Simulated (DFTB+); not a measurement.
**Energy and gradient calculation, with input and output: C2H5NOZn**

The run: energy and gradient calculation of C2H5NOZn, SMILES C=[N][Zn][O]C. Method and program: DFTB2, R-SCC (DFTB+ 25.1).

The geometry comes from this level: GFN2-xTB.

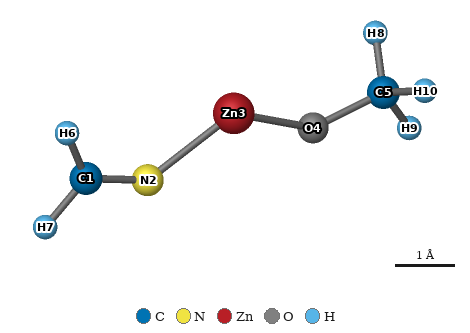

Fig. 1: The structure as given in the input (ball-and-stick view, seen at a tilt; atoms are numbered from 1 in the order of the input). Sticks mark near contacts.

## Input file (dftb_in.hsd)
```
Geometry = GenFormat {
  <<< "geo.gen"
}
Hamiltonian = DFTB {
  SCC = Yes
  SlaterKosterFiles = Type2FileNames {
    Prefix = "slakos/"
    Separator = ""
    Suffix = ".spl"
    LowerCaseTypeName = Yes
  }
  MaxAngularMomentum = {
    C = "p"
    N = "p"
    Zn = "d"
    O = "p"
    H = "s"
  }
  MaxSCCIterations = 100
  Mixer = DIIS {
    InitMixingParameter = 0.7
  }
}
Analysis = {
  PrintForces = Yes
}
Options = {
  WriteResultsTag = Yes
}
ParserOptions = {
  ParserVersion = 14
}
```

## File geo.gen
```
10 C
C N Zn O H
   1  1      0.107730      2.337690      2.096200
   2  2     -0.161430      1.254690      1.552430
   3  3      0.332160      0.443180     -0.058270
   4  4     -0.272920     -1.100400     -0.634950
   5  1     -0.122500     -1.962200     -1.718110
   6  5      0.764180      3.127380      1.714630
   7  5     -0.350650      2.548080      3.065710
   8  5     -0.384080     -1.485880     -2.670270
   9  5     -0.808790     -2.801930     -1.555400
  10  5      0.896310     -2.360610     -1.791970
```

Hardware: 1 thread of Intel Xeon (Granite Rapids), 32 GiB of memory available, shared host.

Run as:
```bash
dftb+ > run.log
```

## The program's output
```
|  DFTB+ development version (commit: a23bfb2)

Reading input file 'dftb_in.hsd'
Parser version: 14

--------------------------------------------------------------------------------
Reading SK-files:
./slakos/cc.spl
./slakos/cn.spl
./slakos/czn.spl
./slakos/co.spl
./slakos/ch.spl
./slakos/nn.spl
./slakos/nzn.spl
./slakos/no.spl
./slakos/nh.spl
./slakos/znzn.spl
./slakos/zno.spl
./slakos/znh.spl
./slakos/oo.spl
./slakos/oh.spl
./slakos/hh.spl
Done.

Processed input in HSD format written to 'dftb_pin.hsd'

Starting initialization...
--------------------------------------------------------------------------------
OpenMP threads:              1
Chosen random seed:          601599024
Current stacksize:           unlimited
Mode:                        Static calculation
Self consistent charges:     Yes
SCC-tolerance:                 0.100000E-04
Max. scc iterations:                    100
Shell resolved Hubbard:      No
Spin polarisation:           No
Nr. of up electrons:            18.000000
Nr. of down electrons:          18.000000
Periodic boundaries:         No
Electronic solver:           Relatively robust
Mixer:                       DIIS mixer
Mixing parameter:                  0.700000
Nr. of chrg. vectors to mix:              6
Max. SCC-cycles:                        100
Electronic temperature:              0.100000E-07 H      0.272114E-06 eV
Initial charges:             Set automatically (system chrg:   0.000E+00)
Included shells:             C:  s, p
                             N:  s, p
                            Zn:  s, p, d
                             O:  s, p
                             H:  s
Extra options:
                             Mulliken analysis
                             Force calculation
Force type                   original

--------------------------------------------------------------------------------

***  Geometry step: 0

 iSCC Total electronic   Diff electronic      SCC error
    1   -0.15587009E+02    0.00000000E+00    0.83918515E+00
    2   -0.13836156E+02   -0.15587009E+02    0.37761430E+01
    3   -0.14255030E+02    0.17508528E+01    0.42649216E+01
    4   -0.24336558E+01   -0.41887392E+00    0.82877929E+01
    5    0.12823366E+02    0.11821374E+02    0.73552568E+01
    6    0.26847485E+02    0.15257022E+02    0.10610385E+02
    7   -0.15471446E+02    0.14024119E+02    0.17368437E+01
    8   -0.15465767E+02   -0.42318931E+02    0.16972293E+01
    9   -0.15461080E+02    0.56789707E-02    0.17745955E+01
   10   -0.15468883E+02    0.46870899E-02    0.17181033E+01
   11   -0.15260558E+02   -0.78025076E-02    0.42531288E+01
   12   -0.15551788E+02    0.20832474E+00    0.90616152E+00
   13   -0.15636183E+02   -0.29122979E+00    0.20060427E+00
   14   -0.15640201E+02   -0.84395152E-01    0.13615255E+00
   15   -0.15642258E+02   -0.40180808E-02    0.36851529E-01
   16   -0.15642369E+02   -0.20570224E-02    0.94807322E-02
   17   -0.15642372E+02   -0.11092965E-03    0.12511424E-02
   18   -0.15642373E+02   -0.35053280E-05    0.72054044E-04
   19   -0.15642373E+02   -0.10493076E-06    0.30679486E-04
   20   -0.15642373E+02   -0.84876106E-09    0.43773914E-05

Total Energy:                      -15.3185285487 H         -416.8384 eV
Extrapolated to 0K:                -15.3185285487 H         -416.8384 eV
Total Mermin free energy:          -15.3185285487 H         -416.8384 eV
Force related energy:              -15.3185285487 H         -416.8384 eV

--------------------------------------------------------------------------------
--------------------------------------------------------------------------------
SCC                                    +       0.01 ( 85.4%)       0.01 ( 90.9%)
--------------------------------------------------------------------------------
Missing                                +       0.00 ( 14.6%)       0.00 (  9.1%)
Total                                  =       0.01 (100.0%)       0.01 (100.0%)
--------------------------------------------------------------------------------
```

## File detailed.out
```
Fermi distribution function

Calculation with static geometry

********************************************************************************
 iSCC Total electronic   Diff electronic      SCC error
   20   -0.15642373E+02   -0.84876106E-09    0.43773914E-05
********************************************************************************

 Total charge:    -0.00000000

 Atomic gross charges (e)
 Atom           Charge
    1       0.02544503
    2      -0.29290452
    3       0.41451381
    4      -0.37262484
    5       0.06438262
    6       0.03661452
    7       0.04559102
    8       0.02200886
    9       0.03452304
   10       0.02245045

Nr. of electrons (up):     36.00000000
Atom populations (up)
 Atom       Population
    1       3.97455497
    2       5.29290452
    3      11.58548619
    4       6.37262484
    5       3.93561738
    6       0.96338548
    7       0.95440898
    8       0.97799114
    9       0.96547696
   10       0.97754955

l-shell populations (up)
 Atom Sh.   l       Population
    1   1   0       1.21946186
    1   2   1       2.75509310
    2   1   0       1.52523263
    2   2   1       3.76767189
    3   1   0       0.85272409
    3   2   1       0.83759444
    3   3   2       9.89516767
    4   1   0       1.73128608
    4   2   1       4.64133877
    5   1   0       1.20309184
    5   2   1       2.73252554
    6   1   0       0.96338548
    7   1   0       0.95440898
    8   1   0       0.97799114
    9   1   0       0.96547696
   10   1   0       0.97754955

Orbital populations (up)
 Atom Sh.   l   m       Population  Label
    1   1   0   0       1.21946186  s
    1   2   1  -1       0.90987420  p_y
    1   2   1   0       0.93538092  p_z
    1   2   1   1       0.90983798  p_x
    2   1   0   0       1.52523263  s
    2   2   1  -1       1.26086819  p_y
    2   2   1   0       1.23596798  p_z
    2   2   1   1       1.27083572  p_x
    3   1   0   0       0.85272409  s
    3   2   1  -1       0.31471928  p_y
    3   2   1   0       0.31526639  p_z
    3   2   1   1       0.20760877  p_x
    3   3   2  -2       1.98668452  d_xy
    3   3   2  -1       1.95389291  d_yz
    3   3   2   0       1.98293191  d_z2
    3   3   2   1       1.99229920  d_xz
    3   3   2   2       1.97935913  d_x2-y2
    4   1   0   0       1.73128608  s
    4   2   1  -1       1.40631166  p_y
    4   2   1   0       1.48607672  p_z
    4   2   1   1       1.74895038  p_x
    5   1   0   0       1.20309184  s
    5   2   1  -1       0.90926513  p_y
    5   2   1   0       0.86333195  p_z
    5   2   1   1       0.95992846  p_x
    6   1   0   0       0.96338548  s
    7   1   0   0       0.95440898  s
    8   1   0   0       0.97799114  s
    9   1   0   0       0.96547696  s
   10   1   0   0       0.97754955  s

Fermi level:                        -0.1261879415 H           -3.4337 eV
Band energy:                       -14.4120050655 H         -392.1706 eV
TS:                                  0.0000000000 H            0.0000 eV
Band free energy (E-TS):           -14.4120050655 H         -392.1706 eV
Extrapolated E(0K):                -14.4120050655 H         -392.1706 eV
Input / Output electrons (q):     36.0000000000     36.0000000000

Energy H0:                         -15.6670571961 H         -426.3223 eV
Energy SCC:                          0.0246846860 H            0.6717 eV
Total Electronic energy:           -15.6423725101 H         -425.6506 eV
Repulsive energy:                    0.3238439614 H            8.8122 eV
Total energy:                      -15.3185285487 H         -416.8384 eV
Extrapolated to 0:                 -15.3185285487 H         -416.8384 eV
Total Mermin free energy:          -15.3185285487 H         -416.8384 eV
Force related energy:              -15.3185285487 H         -416.8384 eV

Non-constrained calculation

SCC converged

Total Forces
    1     -0.006042010997     -0.003764672235      0.006917874396
    2      0.010679436185     -0.024108211965     -0.039783236275
    3     -0.008242067273      0.015405521392      0.028630787954
    4     -0.002184774477     -0.006638597104     -0.002898951564
    5     -0.004061400679      0.001061652053      0.006866915826
    6      0.010766051496      0.012148810383     -0.006825049695
    7     -0.005072979069      0.014866685492      0.022140646902
    8     -0.001611689470      0.004315398489     -0.009510199334
    9     -0.003972036288     -0.009663757366     -0.003727421246
   10      0.009741470572     -0.003622829139     -0.001811366965

Maximal derivative component:        0.397832E-01 au

Dipole moment:    0.52394672    0.39237128   -0.47185686 au
Dipole moment:    1.33173984    0.99730840   -1.19934060 Debye
```

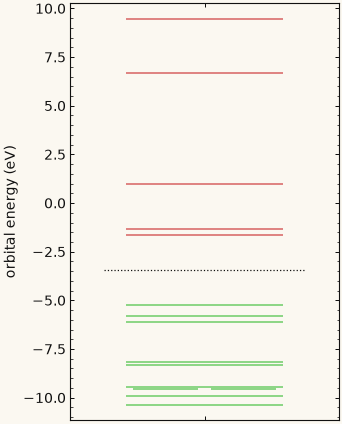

Fig. 2: Orbital energies near the frontier; the dotted line parts filled from empty levels, and levels within 0.02 eV of each other stand side by side. Highest filled −5.22 eV, lowest empty −1.64 eV, 3.58 eV apart.

## Key numbers

| quantity | value |
| --- | --- |
| outcome | converged |
| Mermin free energy | −15.318529 hartree |
| basis functions | 30 |
| largest force | 2.454 eV/Å |
| HOMO | −5.22 eV |
| LUMO | −1.64 eV |
| dipole moment | 2.05 D |
| peak memory | 0.071 GiB |

## Remarks

Settings noted for this run: mixer_damping.

Time and hardware: the DFTB+ run behind this (10 atoms in its input) needed 0.08 s on one thread of Intel Xeon 6975P-C (Granite Rapids). The machine was shared with other jobs, which can slow a run.
